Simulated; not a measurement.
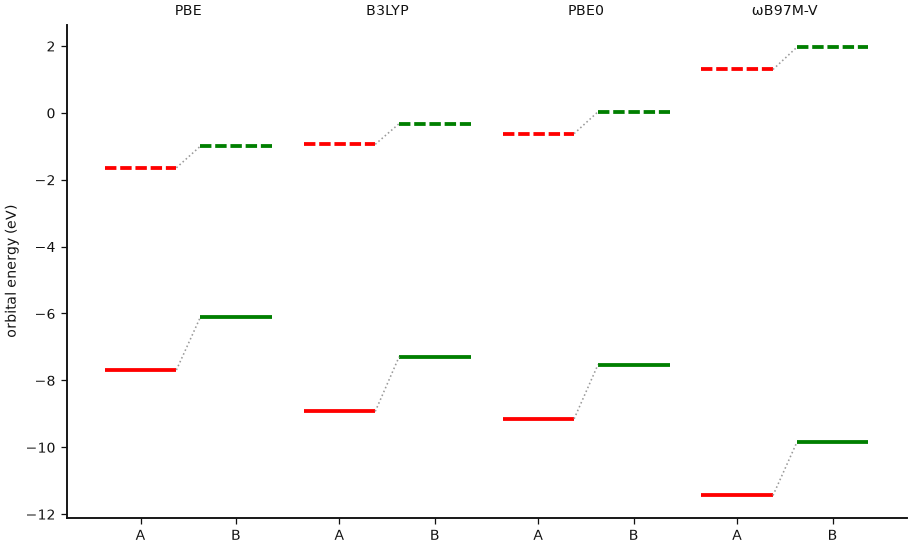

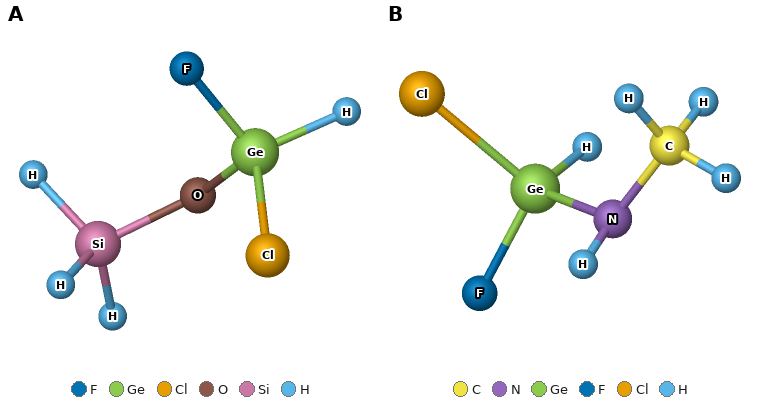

One change: A, GeSiH₄OClF (SMILES [F][Ge@@H]([Cl])[O][SiH3]), becomes B, CH₅ClFGeN (SMILES C[NH][Ge@@H]([F])[Cl]). SiH₃O (bound through O) on Ge is replaced by CH₄N (bound through N). HOMO (solid) and LUMO (dashed) computed in def2-TZVPP at PBE0-D4/def2-TZVP geometries, both minima by their frequencies, gas phase. Empty levels above zero depend strongly on the basis.

**What does the change do to HOMO and LUMO?**

PBE: the HOMO rises by 1.57 eV, the LUMO rises by 0.64 eV, and the separation goes from 6.05 to 5.12 eV. B3LYP: the HOMO rises by 1.63 eV, the LUMO rises by 0.62 eV, and the separation goes from 7.99 to 6.97 eV. PBE0: the HOMO rises by 1.62 eV, the LUMO rises by 0.65 eV, and the separation goes from 8.53 to 7.56 eV. ωB97M-V: the HOMO rises by 1.59 eV, the LUMO rises by 0.66 eV, and the separation goes from 12.74 to 11.82 eV.

**Do the functionals agree on the effect?**

They agree on the direction for both levels; the HOMO shift lies between 1.57 and 1.63 eV and the LUMO shift between 0.62 and 0.66 eV, while the separations themselves differ by up to 6.7 eV between functionals.

Note: one conformer of each flexible molecule.
